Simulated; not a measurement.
## Wannier-function calculation of PtSe2 (part 1 of 2)

The run: Wannier-function calculation of PtSe2 (3 atoms in the cell). Method and program: maximally localised Wannier functions of HSE06 bands, plane waves, PAW, no spin polarisation (unnamed code).

The structure was built on a prototype by a generator. The geometry comes from this level: r2scan-rvv10. It belongs to a series of runs on one base structure; here: anion s p. Figures and captions count atoms from 1; the log counts them from 0 in places.

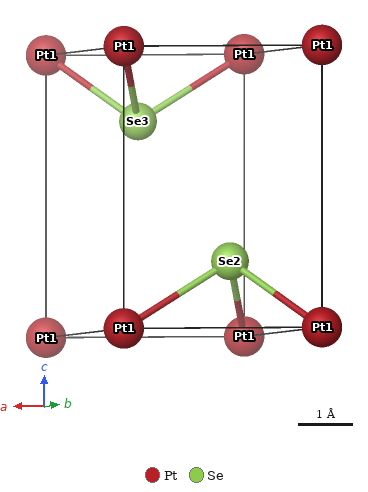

**Figure 1.** The input geometry (ball-and-stick view of the cell of the calculation, seen at an oblique angle; atoms are numbered from 1 in the order of the input). An atom can appear more than once, as a periodic image. Near neighbours in the periodic cell (some may lie outside the picture): Pt has 6 Se at 2.51 Å; Se has 3 Pt at 2.51 Å.

Input file
```yaml
crystal:
  lattice:
    - [3.7286503637, 0.0, 0.0]
    - [-1.8643251819, 3.2291059368, 0.0]
    - [0.0, 0.0, 5.2771566385]
  atoms:
    - { symbol: Pt, position: [0.0, 0.0, 0.0] }
    - { symbol: Se, position: [0.3333333333, 0.6666666667, 0.2462188963] }
    - { symbol: Se, position: [0.6666666667, 0.3333333333, 0.7537811037] }
kpoints:
  mp_grid: { grid: [6, 6, 4] }
  band_path:
    path:
      - [0.0, 0.0, 0.0]
      - [0.5, 0.0, 0.0]
      - [0.3333333333, 0.3333333333, 0.0]
      - [0.0, 0.0, 0.5]
      - [0.5, 0.0, 0.5]
      - [0.3333333333, 0.3333333333, 0.5]
      - [0.3, 0.3, 0.0]
      - [0.0, 0.25, 0.3333333333]
    npoints: 1
hamiltonian:
  xc: hse06
scf:
  occupations: { method: fermi_dirac, width: 0.02 }
  n_extra_bands: 6
output:
  forces: false
  stress: false
  eigenvalues: true
  wannier:
    kmesh: [6, 6, 4]
    projections: [{ species: Se, l: s, shell: 4 }, { species: Se, l: p, shell: 4 }]
    minimise: true
    write_hr: true
    conv_tol: 1.0e-08
    max_iter: 3000
  write_density: true
  write_potential: true
  elf: true
  volumetric_format: npy
```

File wannier.win
```
! dft wannier90 interface
! projections by site (counted from 0) and shell: 1 4S, 2 4S, 1 4P, 2 4P
! states of the run's bands (counted from 1): 15-16, combinations of 17-27
! their least projectability: 0.8039
num_bands = 8
num_wann  = 8
num_iter  = 2000
conv_tol = 1e-8
conv_window = 5
guiding_centres = true
write_hr = true

begin unit_cell_cart
Ang
       3.7286503637032986     2.88676021840642e-11                      0.0
      -1.8643251818766493       3.2291059367827093                      0.0
                      0.0                      0.0             5.2771566385
end unit_cell_cart

begin atoms_frac
Pt                       0.0                      0.0                      0.0
Se        0.3333333333333333       0.6666666666666666             0.2462188963
Se        0.6666666666666666       0.3333333333333333             0.7537811037
end atoms_frac

mp_grid = 6 6 4
```

Hardware: 4 threads of Arm Neoverse V1, 24 GiB of memory available, shared host.

Launched with:
```bash
dft run input.yaml --threads 4 --pin off --max-ram 3686MiB --backend cpu --events-out ev --progress --plain --runs-dir out
```

Log
```
scf.n_extra_bands = 6 over 25 filled bands (N_el = 50.0): the run solves 31 bands
Engine: dft, aarch64-unknown-linux-gnu
Pseudopotentials: kind: paw
Pseudopotential: Pt, paw, valence charge 18, recommended cutoff 420 eV (normal), Pt.paw
Pseudopotential: Se, paw, valence charge 16, recommended cutoff 420 eV (normal), Se.paw
Functional definition: HSE06
  parameter a = 0.25
  parameter omega = 0.11/bohr
  exchange = pbe_x - a*pbe_x_sr(omega) + a*exact_x_sr(omega)
  correlation = pbe_c
Crystal: 3 atoms, lattice volume = 63.538 Å³
Basis set: ecut = 420 eV, 1241 PW (Γ)
Bands: 31, of which v1, the nominal top of the filled ones, is band 25 counted from 1 (24 counted from 0)
Symmetry: 12 space group operations
Space group: P-3m1 (ITA 164), of the structure as read, at distance tolerance 4.0e-5 Å
k-points: 24 of 144
Non-local potential: Pt, projectors of the file, l = 0: 3, l = 1: 2, l = 2: 2, l = 3: 1
Non-local potential: Se, projectors of the file, l = 0: 2, l = 1: 2, l = 2: 3, l = 3: 1
PAW form: soft (Blöchl's): semilocal exchange-correlation on the pseudo side does not see the compensation charge
PAW frozen core: Pt, regenerated for the run's functional, and the local potential with it (the file was generated under x = pbe(κ = 0.804, μ = 0.2195149727645171), c = pbe(β = 0.06672455060314922))
PAW frozen core: Se, regenerated for the run's functional, and the local potential with it (the file was generated under x = pbe(κ = 0.804, μ = 0.2195149727645171), c = pbe(β = 0.06672455060314922))
PAW one-centre angular grid: Pt, 590 points (default); XC on 64 Gauss nodes
PAW one-centre angular grid: Se, 590 points (default); XC on 64 Gauss nodes
Initial density: superposition of atomic densities (neutral atoms: chi_scale 0, normalization atom), corrected by the library's trained network
Initial wavefunctions: pseudopotential atomic-orbital guess
Functional: x = pbe(κ = 0.804, μ = 0.2195149727645171), c = pbe(β = 0.06672455060314922), warm-up for x = pbe(κ = 0.804, μ = 0.2195149727645171) + 0.25 (exact − pbe) at short range (hse, ω = 0.20786987370883472 Å⁻¹), c = pbe(β = 0.06672455060314922); HSE06 as pw.x's `hse` composes it (authors' and Libxc's form: `xc: wpbeh`)
SCF iter   1: F=—  HF=-23462.322217 eV  |F-HF|=—  |Δ(HF+E_count)|=         —  Δρ=5.63e-3  dr2=2.26e-2  ethr=1.77e-3  ⟨swp⟩=7.9  Hψ=3017  notcnv=0
preconditioner: auto → none  [insulator: Δε(μ)=0.241 eV  Ē_g=10.688 eV  σ=0.020 eV  W_gap=0.78  n_scr=22 (ndim 8)  ℏωp=21.9 eV  f_vac=0.051  D(μ)=0.56/eV (n_scr^D=2)]
SCF iter   2: F=—  HF=-23462.326988 eV  |F-HF|=—  |Δ(HF+E_count)|=   4.77e-3  Δρ=5.83e-3  dr2=4.54e-2  ethr=4.52e-5  ⟨swp⟩=4.3  Hψ=2005  notcnv=0  defer=4
iter 3 solved again at ethr=1.18e-6 eV; its pass at ethr=4.52e-5 eV (dr2=5.90e-4 eV) is discarded
SCF iter   3: F=—  HF=-23462.318966 eV  |F-HF|=—  |Δ(HF+E_count)|=   8.02e-3  Δρ=1.10e-3  dr2=6.00e-4  ethr=1.18e-6  ⟨swp⟩=2.2  Hψ=3179  notcnv=0  defer=2
SCF iter   4: F=—  HF=-23462.319025 eV  |F-HF|=—  |Δ(HF+E_count)|=   5.94e-5  Δρ=3.64e-4  dr2=2.90e-5  ethr=1.18e-6  ⟨swp⟩=3.1  Hψ=1532  notcnv=0  defer=2
SCF iter   5: F=—  HF=-23462.319071 eV  |F-HF|=—  |Δ(HF+E_count)|=   4.57e-5  Δρ=7.63e-5  dr2=1.04e-6  ethr=5.80e-8  ⟨swp⟩=3.4  Hψ=1673  notcnv=0  defer=1
SCF iter   6: F=—  HF=-23462.319075 eV  |F-HF|=—  |Δ(HF+E_count)|=   3.48e-6  Δρ=2.80e-5  dr2=1.56e-7  ethr=2.08e-9  ⟨swp⟩=4.0  Hψ=2051  notcnv=0  defer=1
SCF iter   7: F=—  HF=-23462.319075 eV  |F-HF|=—  |Δ(HF+E_count)|=   5.11e-7  Δρ=3.07e-6  dr2=5.26e-9  ethr=3.13e-10  ⟨swp⟩=3.0  Hψ=1617  notcnv=0  defer=1
SCF iter   8: F=—  HF=-23462.319075 eV  |F-HF|=—  |Δ(HF+E_count)|=   4.57e-9  Δρ=1.45e-6  dr2=8.24e-10  ethr=1.05e-11  ⟨swp⟩=4.0  Hψ=1980  notcnv=0  defer=1
SCF iter   9: F=-23462.319075 eV  HF=-23462.319075 eV  |F-HF|=5.46e-11  |Δ(HF+E_count)|=  4.95e-10  Δρ=4.65e-7  dr2=8.36e-11  ethr=1.65e-12  ⟨swp⟩=4.0  Hψ=1810  notcnv=0  defer=1
SCF 1 converged in 9 iterations: F = -23462.319075 eV  dr2 = 8.36e-11
  greatest PAW one-centre occupation: 1.000 electrons in one spin orbital (limit 2), on the Pt atom at site 0 (counted from 0), in its partial waves of l = 0
Initial density: handed on by an earlier stage of this run
Initial wavefunctions: those handed on with the density
Functional: x = pbe(κ = 0.804, μ = 0.2195149727645171) + 0.25 (exact − pbe) at short range (hse, ω = 0.20786987370883472 Å⁻¹), c = pbe(β = 0.06672455060314922); HSE06 as pw.x's `hse` composes it (authors' and Libxc's form: `xc: wpbeh`)
Exchange kernel: α = 0.2500, screened, ω = 0.2079 Å⁻¹, Wigner–Seitz truncation, v(0) = 1046.2405 eV·Å³, q-mesh 6×6×4, nearest image of the exchange supercell L = 21.11 Å, pair-density grid 15×15×24, without the augmentation charges, whose exchange is taken in its separable form by FFT convolution over the k-point mesh (sized by the pseudopotential files, 24×24×36 at the most), smooth part of the exact exchange by density-matrix convolution
Frozen-core exchange: fock
iter 1 solved again at ethr=2.00e-5 eV; its pass at ethr=1.00e-1 eV (dr2=1.00e-2 eV) is discarded
SCF iter   1: F=—  HF=-23467.546628 eV  |F-HF|=—  |Δ(HF+E_count)|=         —  Δρ=6.91e-3  dr2=1.19e-2  ethr=2.00e-5  ⟨swp⟩=4.8  Hψ=3983  notcnv=0
preconditioner: auto → none  [insulator: Δε(μ)=0.092 eV  Ē_g=12.192 eV  σ=0.020 eV  W_gap=0.77  n_scr=22 (ndim 8)  ℏωp=21.9 eV  f_vac=0.052  D(μ)=0.24/eV (n_scr^D=0)]
SCF iter   2: F=—  HF=-23467.537477 eV  |F-HF|=—  |Δ(HF+E_count)|=   9.15e-3  Δρ=4.12e-3  dr2=7.77e-3  ethr=2.00e-5  ⟨swp⟩=3.0  Hψ=2082  notcnv=0
SCF iter   3: F=—  HF=-23467.537941 eV  |F-HF|=—  |Δ(HF+E_count)|=   4.64e-4  Δρ=2.87e-3  dr2=1.08e-2  ethr=1.34e-5  ⟨swp⟩=3.0  Hψ=1883  notcnv=0
SCF iter   4: F=—  HF=-23467.535954 eV  |F-HF|=—  |Δ(HF+E_count)|=   1.99e-3  Δρ=9.08e-4  dr2=1.98e-3  ethr=1.34e-5  ⟨swp⟩=3.0  Hψ=1771  notcnv=0
SCF iter   5: F=—  HF=-23467.551006 eV  |F-HF|=—  |Δ(HF+E_count)|=   1.51e-2  Δρ=1.44e-3  dr2=6.34e-4  ethr=2.90e-7  ⟨swp⟩=4.0  Hψ=2666  notcnv=0
SCF iter   6: F=—  HF=-23467.550839 eV  |F-HF|=—  |Δ(HF+E_count)|=   1.67e-4  Δρ=2.81e-4  dr2=8.32e-5  ethr=2.90e-7  ⟨swp⟩=3.0  Hψ=1855  notcnv=0
SCF iter   7: F=—  HF=-23467.551269 eV  |F-HF|=—  |Δ(HF+E_count)|=   4.30e-4  Δρ=3.07e-4  dr2=3.56e-5  ethr=2.73e-8  ⟨swp⟩=4.0  Hψ=2236  notcnv=0
SCF iter   8: F=-23467.551260 eV  HF=-23467.551260 eV  |F-HF|=4.33e-8  |Δ(HF+E_count)|=   8.76e-6  Δρ=1.34e-5  dr2=3.18e-6  ethr=2.73e-8  ⟨swp⟩=3.0  Hψ=1588  notcnv=0
SCF 2 stopped early in 8 iterations: F = -23467.551260 eV  dr2 = 3.18e-6
hybrid outer 1: dexx = +1.849e-2 eV, tail = 1.94e-4 eV
Exchange kernel: α = 0.2500, screened, ω = 0.2079 Å⁻¹, Wigner–Seitz truncation, v(0) = 1046.2405 eV·Å³, q-mesh 6×6×4, nearest image of the exchange supercell L = 21.11 Å, pair-density grid 15×15×24, without the augmentation charges, whose exchange is taken in its separable form by FFT convolution over the k-point mesh (sized by the pseudopotential files, 24×24×36 at the most), smooth part of the exact exchange by density-matrix convolution
Frozen-core exchange: fock
SCF iter   1: F=—  HF=-23467.551751 eV  |F-HF|=—  |Δ(HF+E_count)|=         —  Δρ=1.19e-4  dr2=2.99e-6  ethr=1.94e-6  ⟨swp⟩=4.2  Hψ=1588  notcnv=0
preconditioner: auto → none  [insulator: Δε(μ)=0.204 eV  Ē_g=12.207 eV  σ=0.020 eV  W_gap=0.98  n_scr=22 (ndim 8)  ℏωp=21.9 eV  f_vac=0.055  D(μ)=0.02/eV (n_scr^D=0)]
iter 2 solved again at ethr=3.46e-10 eV; its pass at ethr=5.21e-9 eV (dr2=1.73e-7 eV) is discarded
SCF iter   2: F=—  HF=-23467.551753 eV  |F-HF|=—  |Δ(HF+E_count)|=   2.21e-6  Δρ=3.29e-5  dr2=4.96e-7  ethr=3.46e-10  ⟨swp⟩=2.2  Hψ=3761  notcnv=0  defer=5
SCF iter   3: F=—  HF=-23467.551755 eV  |F-HF|=—  |Δ(HF+E_count)|=   1.77e-6  Δρ=1.61e-5  dr2=1.65e-7  ethr=3.46e-10  ⟨swp⟩=3.9  Hψ=2083  notcnv=0
SCF iter   4: F=-23467.551755 eV  HF=-23467.551755 eV  |F-HF|=1.48e-8  |Δ(HF+E_count)|=   5.03e-8  Δρ=4.52e-6  dr2=2.07e-8  ethr=2.59e-10  ⟨swp⟩=3.0  Hψ=1552  notcnv=0
SCF 3 converged in 4 iterations: F = -23467.551755 eV  dr2 = 2.07e-8
```

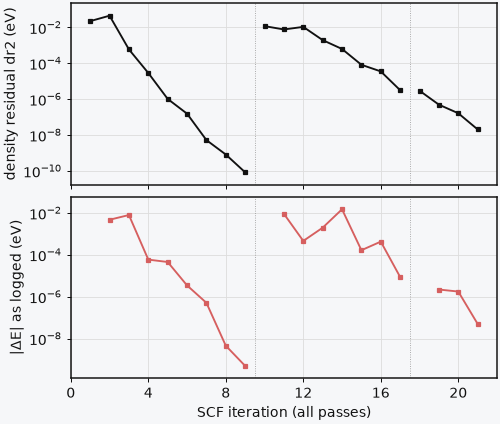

**Figure 2.** Convergence of the self-consistent field: density residual dr2 and size of the energy change against the SCF iteration. The run starts with a semilocal functional; after that each stretch between dotted lines is one SCF of the hybrid functional between two exact rebuilds of the exchange operator by the outer loop. Early passes are stopped at a loose threshold. The passes take 9, 8 and 4 iterations.

```
hybrid outer 2: dexx = +2.770e-6 eV, tail = 1.71e-7 eV, Δε = 2.51e-3 eV (about 1.28e-4 eV left of the loop's levels)
NSCF: frozen V_eff on 8 k-points
NSCF: frozen V_eff on 27 k-points
the Wannier pass solved 27 of the 144 points of its mesh, and has the states at the others by symmetry: states obtained by the crystal's operations at points that were solved too leave a residual of 2.82e-13 eV (read by the count's bands and the next), within 1.11e-5 eV
NSCF: frozen V_eff on 27 k-points
the Wannier pass solved 27 of the 144 points of its mesh, and has the states at the others by symmetry: states obtained by the crystal's operations at points that were solved too leave a residual of 2.72e-13 eV (read by the count's bands and the next), within 1.11e-5 eV
hybrid SCF converged: 2 outer / 12 inner (+9 warm-up), last move |dexx| = 2.77e-6 eV, tail = 1.71e-7 eV
Stability not checked: this state was not tested for a lower state beside it, because the functional holds exact exchange (a hybrid, or Hartree-Fock), whose exchange loop this test does not read (fock_operator; see scf.lower_state_search)
Free energy (F): -23467.551756 eV
Frozen-core exchange: fock
Harris-Foulkes:  -23467.551756 eV  (|F-HF|=1.48e-8)
Internal energy: -23467.551706 eV  (E = F + TS)
E sigma→0 (E₀):  -23467.551731 eV
Entropy (-TS):   -0.000049 eV (-0.016 meV/atom)
Fermi energy:    12.508164 eV
--- Per-component energies (eV) ---
  E_band       = -1137.031652
  E_kinetic    = 871.833937
  E_local      = -7037.363203  (includes V_loc(G=0)·N_el)
  E_nonlocal   = -990.514552
  E_hartree    = 3255.741147
  E_xc         = -375.725085
  E_vxc        = -396.712658  (∫ρ·V_xc dr)
  E_exx        = -200.213221  (= α·E_x^exact, valence–valence)
  E_paw        = -13172.914459  (= ΣΔE_a)
  E_vpaw       = 304.668367  (= ΣTr[D̂ρ^β])
  E_aug_tail   = -0.000949  (compensation charges beyond the density's cutoff)
  E_ewald      = -5814.225569
  E_core_change = -4.169753  (= ΣΔE_core)
  E_smearing   = -0.000049  (= −TS)
  E_closure    = -0.000000  (closes the sum)
  Σ components = -23467.551756   (vs F -23467.551756, Δ=7.28e-12)
--- Band table (eV; the first three rows and the last of 24) ---
  k-point 0: bands = ["-91.8876", "-44.8041", "-44.8041", "-44.7277", "-40.3260", "-40.3260", "-40.3236", "-40.3236", "-40.2981", "-40.2981", "-40.2935", "-40.2935", "-40.2842", "-40.2837", "-4.8011", "-2.0125", "4.2590", "5.1125", "5.1125", "7.2970", "7.2970", "8.8317", "11.0203", "11.0203", "12.4231", "14.1384", "14.1384", "16.6005", "17.0693", "20.3713", "20.3713"]
  k-point 1: bands = ["-91.8876", "-44.8042", "-44.8042", "-44.7277", "-40.3260", "-40.3260", "-40.3236", "-40.3236", "-40.2977", "-40.2977", "-40.2940", "-40.2940", "-40.2842", "-40.2836", "-4.5961", "-2.4664", "4.9444", "5.1341", "5.1341", "7.2841", "7.2841", "8.8814", "10.8344", "10.8344", "11.2153", "14.5029", "14.5029", "17.0043", "18.2104", "20.1648", "20.1648"]
```

Cost: the unnamed-code run behind this (3 atoms in its input) needed 5.6 min of wall time on 4 threads of Arm Neoverse V1. The machine was shared, so the time is rough. The unnamed code was a development build.
